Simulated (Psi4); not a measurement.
## Single-point calculation of C2H5AlBN (part 1 of 2)

The run: single-point calculation of C2H5AlBN. Method and program: B3LYP/def2-SVP, UKS, dispersion D3(BJ) (Psi4 1.11).

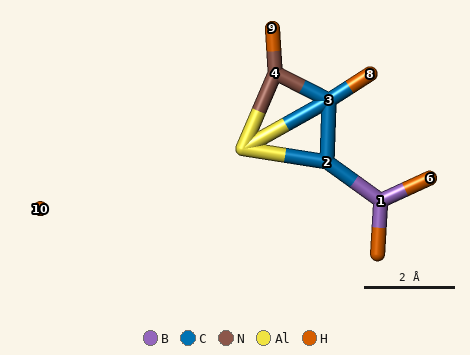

The structure (stick view, seen on its broad side; atoms are numbered from 1 in the order of the input). Sticks mark near contacts.

Input (c2h5albn.in):
```
memory 1600 MB

molecule molecule1 {
  0 1
  B
  C 1 1.491719
  C 2 1.390772 1 123.9512
  N 3 1.360248 2 115.04682 1 -179.99962
  Al 4 1.853401 3 86.10245 2 0.00475
  H 1 1.206602 2 119.4021 3 -0.00254
  H 1 1.20085 6 118.06147 2 -179.99893
  H 3 1.094257 4 120.29293 5 179.9984
  H 4 1.004134 3 120.54065 8 -0.00773
  H 5 4.7418 4 129.58307 9 0.00379
  symmetry c1
}

set {
  basis def2-SVP
  reference uks
  guess_mix true
}

set reference uhf
set stability_analysis follow
set max_attempts 5
energy("scf")
set reference uks
set stability_analysis none
set guess read
set guess_mix false

E, wfn = energy("b3lyp-d3(bj)", return_wfn=True)
print_variables()
```

Launched with:
```bash
psi4 c2h5albn.in c2h5albn.out -n 1
```

Log:
```
Psi4 1.11 release

   => Loading Basis Set <=

    Name: DEF2-SVP
    Role: ORBITAL
    Keyword: BASIS

         ---------------------------------------------------------
                                   SCF
                              UHF Reference
                        1 Threads,   1525 MiB Core
         ---------------------------------------------------------

  ==> Geometry <==

    Molecular point group: c1
    Full point group: C1

    Geometry (in Angstrom), charge = 0, multiplicity = 1:

       Center              X                  Y                   Z               Mass
    ------------   -----------------  -----------------  -----------------  -----------------
         B            0.000068002552     0.037477502685    -2.383633723266    11.009305360000
         C            0.000068002552     0.037477502685    -0.891914723266    12.000000000000
         C            0.000068002552    -1.116186713426    -0.115187208336    12.000000000000
         N            0.000059829409    -0.905639487772     1.228667131690    14.003074004430
         AL          -0.000097903003     0.901689461153     0.817988044935    26.981538530000
         H            0.000114603087    -1.013709112640    -2.975997702585     1.007825032230
         H            0.000003332948     1.049853670124    -3.029493780802     1.007825032230
         H            0.000178687672    -2.135080820840    -0.514252576008     1.007825032230
         H            0.000038361937    -1.681066391346     1.866631242521     1.007825032230
         H           -0.000907450200     4.657810865277     3.712157801897     1.007825032230

  Running in c1 symmetry.

  Rotational constants: A =      0.22617  B =      0.11046  C =      0.07421 [cm^-1]
  Rotational constants: A =   6780.48470  B =   3311.44402  C =   2224.86664 [MHz]
  Nuclear repulsion =  175.034099979691206

  Charge       = 0
  Multiplicity = 1
  Electrons    = 42
  Nalpha       = 21
  Nbeta        = 21

  ==> Algorithm <==

  SCF Algorithm Type is DF.
  DIIS enabled.
  MOM disabled.
  Fractional occupation disabled.
  Guess Type is SAD.
  Energy threshold   = 1.00e-06
  Density threshold  = 1.00e-06
  Integral threshold = 1.00e-12

  ==> Primary Basis <==

  Basis Set: DEF2-SVP
    Blend: DEF2-SVP
    Number of shells: 47
    Number of basis functions: 99
    Number of Cartesian functions: 104
    Spherical Harmonics?: true
    Max angular momentum: 2

   => Loading Basis Set <=

    Name: (DEF2-SVP AUX)
    Role: JKFIT
    Keyword: DF_BASIS_SCF

  ==> Integral Setup <==

  DFHelper Memory: AOs need 0.039 GiB; user supplied 1.118 GiB.
  SCF_SUBTYPE=INCORE selected. In-core MEM_DF algorithm will be used.
  Using in-core AOs.

  ==> MemDFJK: Density-Fitted J/K Matrices <==

    J tasked:                   Yes
    K tasked:                   Yes
    wK tasked:                   No
    Memory [MiB]:              1144
    Algorithm:                 Core
    Schwarz Cutoff:           1E-12
    Mask sparsity (%):       7.1013
    Fitting Condition:        1E-10

   => Auxiliary Basis Set <=

  Basis Set: (DEF2-SVP AUX)
    Blend: DEF2-UNIVERSAL-JKFIT
    Number of shells: 168
    Number of basis functions: 520
    Number of Cartesian functions: 615
    Spherical Harmonics?: true
    Max angular momentum: 4

  Minimum eigenvalue in the overlap matrix is 2.1469253712E-03.
  Reciprocal condition number of the overlap matrix is 3.5845127111E-04.
    Using symmetric orthogonalization.

  ==> Pre-Iterations <==

  SCF Guess: Superposition of Atomic Densities via on-the-fly atomic UHF (no occupation information).

   -------------------------
    Irrep   Nso     Nmo
   -------------------------
     A         99      99
   -------------------------
    Total      99      99
   -------------------------

  ==> Iterations <==

                           Total Energy        Delta E     RMS |[F,P]|

   @DF-UHF iter SAD:  -398.38922067912495   -3.98389e+02   0.00000e+00
  Mixing beta HOMO/LUMO orbitals (21,22)
   @DF-UHF iter   1:  -398.98020902974287   -5.90988e-01   5.19196e-03 DIIS/ADIIS
   @DF-UHF iter   2:  -399.20308868807035   -2.22880e-01   3.19953e-03 DIIS/ADIIS
   @DF-UHF iter   3:  -399.32516429225461   -1.22076e-01   1.80358e-03 DIIS/ADIIS
   @DF-UHF iter   4:  -399.35727334592855   -3.21091e-02   6.00216e-04 DIIS/ADIIS
   @DF-UHF iter   5:  -399.36512034244890   -7.84700e-03   2.19281e-04 DIIS/ADIIS
   @DF-UHF iter   6:  -399.36562424698718   -5.03905e-04   7.23139e-05 DIIS
   @DF-UHF iter   7:  -399.36566955739124   -4.53104e-05   2.83708e-05 DIIS
   @DF-UHF iter   8:  -399.36568538793813   -1.58305e-05   1.71801e-05 DIIS
   @DF-UHF iter   9:  -399.36569553939006   -1.01515e-05   9.08957e-06 DIIS
   @DF-UHF iter  10:  -399.36569991177942   -4.37239e-06   5.29074e-06 DIIS
   @DF-UHF iter  11:  -399.36570209170458   -2.17993e-06   3.31313e-06 DIIS
   @DF-UHF iter  12:  -399.36570292562288   -8.33918e-07   2.48874e-06 DIIS
   @DF-UHF iter  13:  -399.36570346921832   -5.43595e-07   1.71892e-06 DIIS
   @DF-UHF iter  14:  -399.36570382407143   -3.54853e-07   9.33018e-07 DIIS
  Energy and wave function converged.

    Wavefunction stable under totally symmetric rotations.
    Lowest totally symmetric eigenvalue: 0.044542
    Lowest UHF->UHF stability eigenvalues:
       A 0.044542

    Stability analysis over.

  ==> Post-Iterations <==

   @Spin Contamination Metric:   1.011145177E+00
   @S^2 Expected:                0.000000000E+00
   @S^2 Observed:                1.011145177E+00
   @S   Expected:                0.000000000E+00
   @S   Observed:                0.000000000E+00

    Orbital Energies [Eh]
    ---------------------

    Alpha Occupied:

       1A    -58.468518     2A    -15.552388     3A    -11.314961
       4A    -11.157737     5A     -7.560566     6A     -4.899285
       7A     -3.218088     8A     -3.216332     9A     -3.211345
      10A     -1.209253    11A     -0.955051    12A     -0.751546
      13A     -0.736198    14A     -0.621885    15A     -0.523969
      16A     -0.513462    17A     -0.502765    18A     -0.488758
      19A     -0.453973    20A     -0.372310    21A     -0.304984

    Alpha Virtual:

      22A      0.022499    23A      0.071092    24A      0.114582
      25A      0.142862    26A      0.181883    27A      0.200461
      28A      0.233245    29A      0.246525    30A      0.268513
      31A      0.306784    32A      0.326408    33A      0.367375
      34A      0.385164    35A      0.419086    36A      0.474657
      37A      0.488171    38A      0.512492    39A      0.552498
      40A      0.573274    41A      0.584118    42A      0.588983
      43A      0.649796    44A      0.677026    45A      0.690053
      46A      0.700094    47A      0.738840    48A      0.744878
      49A      0.798383    50A      0.812379    51A      0.875329
      52A      0.922496    53A      0.929195    54A      0.945869
      55A      1.011395    56A      1.045219    57A      1.075479
      58A      1.095618    59A      1.095758    60A      1.104335
      61A      1.153897    62A      1.209673    63A      1.302229
      64A      1.338647    65A      1.356285    66A      1.545550
      67A      1.592346    68A      1.592366    69A      1.593944
      70A      1.630138    71A      1.675582    72A      1.678827
      73A      1.760886    74A      1.806110    75A      1.853710
      76A      1.947737    77A      2.016189    78A      2.023037
      79A      2.024782    80A      2.119002    81A      2.141163
      82A      2.256395    83A      2.289855    84A      2.392361
      85A      2.401378    86A      2.493376    87A      2.585565
      88A      2.648943    89A      2.662539    90A      2.815098
      91A      2.851793    92A      2.875540    93A      2.944426
      94A      3.035558    95A      3.053099    96A      3.247622
      97A      3.318714    98A      3.518514    99A      3.817267

    Beta Occupied:

       1A    -58.472902     2A    -15.554803     3A    -11.314090
       4A    -11.165311     5A     -7.560244     6A     -4.907227
       7A     -3.226641     8A     -3.221087     9A     -3.218146
      10A     -1.213570    11A     -0.965846    12A     -0.762998
      13A     -0.739877    14A     -0.624351    15A     -0.544695
      16A     -0.512862    17A     -0.505614    18A     -0.463243
      19A     -0.414184    20A     -0.312435    21A     -0.311139

    Beta Virtual:

      22A      0.047094    23A      0.066872    24A      0.111662
      25A      0.114114    26A      0.162269    27A      0.195130
      28A      0.224984    29A      0.235468    30A      0.247381
      31A      0.305202    32A      0.321110    33A      0.356339
      34A      0.383979    35A      0.414721    36A      0.465724
      37A      0.471178    38A      0.506264    39A      0.548003
      40A      0.553009    41A      0.575232    42A      0.634712
      43A      0.635985    44A      0.664176    45A      0.685401
      46A      0.727569    47A      0.745849    48A      0.769309
      49A      0.790811    50A      0.806178    51A      0.870975
      52A      0.918763    53A      0.921082    54A      0.943135
      55A      1.004667    56A      1.038929    57A      1.067110
      58A      1.076637    59A      1.094914    60A      1.095881
      61A      1.145022    62A      1.209433    63A      1.299718
      64A      1.335788    65A      1.354564    66A      1.544556
      67A      1.628614    68A      1.671359    69A      1.677144
      70A      1.722982    71A      1.723011    72A      1.724497
      73A      1.757257    74A      1.803556    75A      1.850500
      76A      1.945698    77A      2.012504    78A      2.017130
      79A      2.020792    80A      2.116362    81A      2.139871
      82A      2.254598    83A      2.286331    84A      2.380274
      85A      2.398235    86A      2.490681    87A      2.581836
      88A      2.645264    89A      2.656847    90A      2.809983
      91A      2.847259    92A      2.872200    93A      2.942238
      94A      3.034719    95A      3.050085    96A      3.243102
      97A      3.316085    98A      3.515335    99A      3.814515

    Final Occupation by Irrep:
              A
    DOCC [    21 ]
    SOCC [     0 ]
    NA   [    21 ]
    NB   [    21 ]

  @DF-UHF Final Energy:  -399.36570382407143

   => Energetics <=

    Nuclear Repulsion Energy =            175.0340999796912058
    One-Electron Energy =                -896.7550629215879781
    Two-Electron Energy =                 322.3552591178253692
    Total Energy =                       -399.3657038240714314

  UHF NO Occupations:
  HONO-2 :   19  A 1.9994972
  HONO-1 :   20  A 1.9943097
  HONO-0 :   21  A 1.0470727
  LUNO+0 :   22  A 0.9529273
  LUNO+1 :   23  A 0.0056903
  LUNO+2 :   24  A 0.0005028
  LUNO+3 :   25  A 0.0002879

Computation Completed

Properties will be evaluated at   0.000000,   0.000000,   0.000000 [a0]

Properties computed using the SCF density matrix

 Multipole Moments:

 ------------------------------------------------------------------------------------
     Multipole            Electronic (a.u.)      Nuclear  (a.u.)        Total (a.u.)
 ------------------------------------------------------------------------------------

 L = 1.  Multiply by 2.5417464519 to convert [e a0] to [Debye]
 Dipole X            :          0.0004173           -0.0005109           -0.0000936
 Dipole Y            :         -0.3138297           -0.0464362           -0.3602659
 Dipole Z            :          0.8777816            0.6288617            1.5066433
 Magnitude           :                                                    1.5491177

 ------------------------------------------------------------------------------------

	total time  =          4 seconds =       0.07 minutes

   => Loading Basis Set <=

    Name: DEF2-SVP
    Role: ORBITAL
    Keyword: BASIS

   => B3LYP-D3(BJ): Empirical Dispersion <=

        s6 =       1.000000
        s8 =       1.988900
        a1 =       0.398100
        a2 =       4.421100

         ---------------------------------------------------------
                                   SCF
                              UKS Reference
                        1 Threads,   1525 MiB Core
         ---------------------------------------------------------

  ==> Geometry <==

    Molecular point group: c1
    Full point group: C1

    Geometry (in Angstrom), charge = 0, multiplicity = 1:
```

Cost: the Psi4 run behind this (10 atoms in its input) took 19 s of wall time on one thread of Intel Xeon Platinum 8259CL (Skylake/Cascade Lake). The host was shared, so the time is rough.
